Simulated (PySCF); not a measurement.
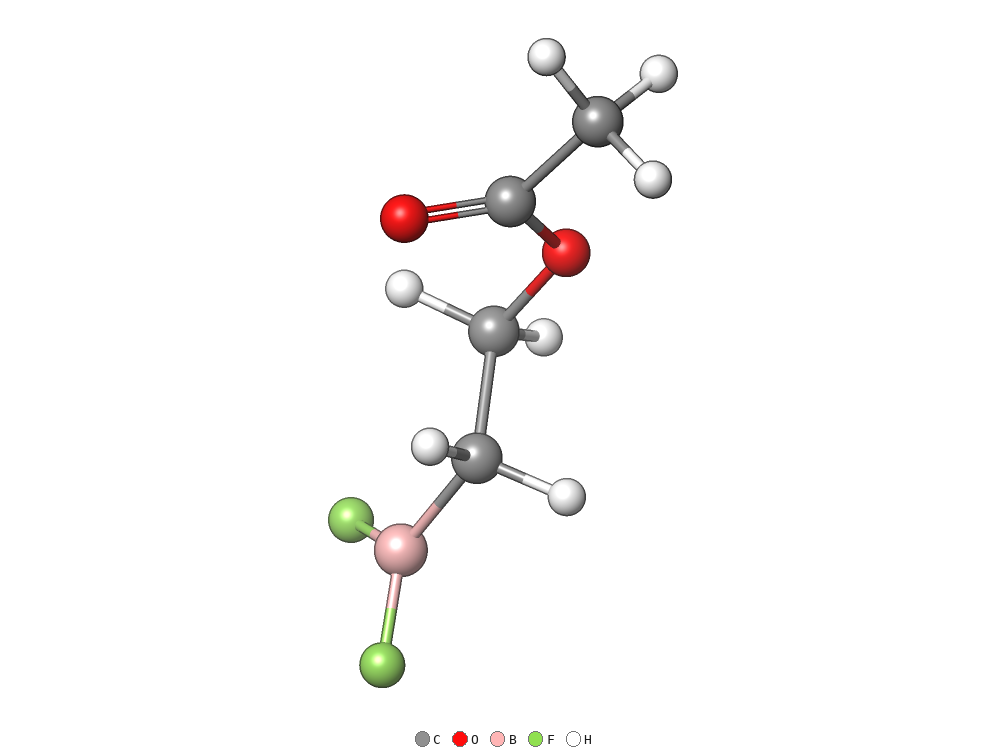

Computed geometry: GFN2-xTB optimisation. No frequency run is at hand to confirm it as a minimum. Properties computed with ωB97X-D/def2-SVPD, gas phase (PySCF 2.14.0). Excitations: vertical, linear response.

Predict the main results.

The species is C4H7BF2O2 (`CC(=O)OCCB(F)F`).
- dipole moment: 2.71 D
- HOMO energy (Kohn–Sham orbital): −10.18 eV
- LUMO energy (Kohn–Sham orbital): 1.75 eV
- HOMO–LUMO gap: 11.93 eV
- mean static polarisability: 67.5 bohr³
- lowest vertical singlet excitation: 6.00 eV
- its oscillator strength: 0.001
- brightest of the 8 lowest singlets: 8.26 eV
- its oscillator strength: 0.15

The geometry is semi-empirical. Around B such bond lengths and angles can be off by a tenth of an ångström or more and by several degrees, and values that hang on the shape move with them.

Run time: the TDDFT wB97X-D/def2-SVPD run behind this (16 atoms in its input) took 83 s on one thread of Arm Neoverse V1, with a peak memory of 1.1 GiB. The host was shared with other jobs, which can slow a run.
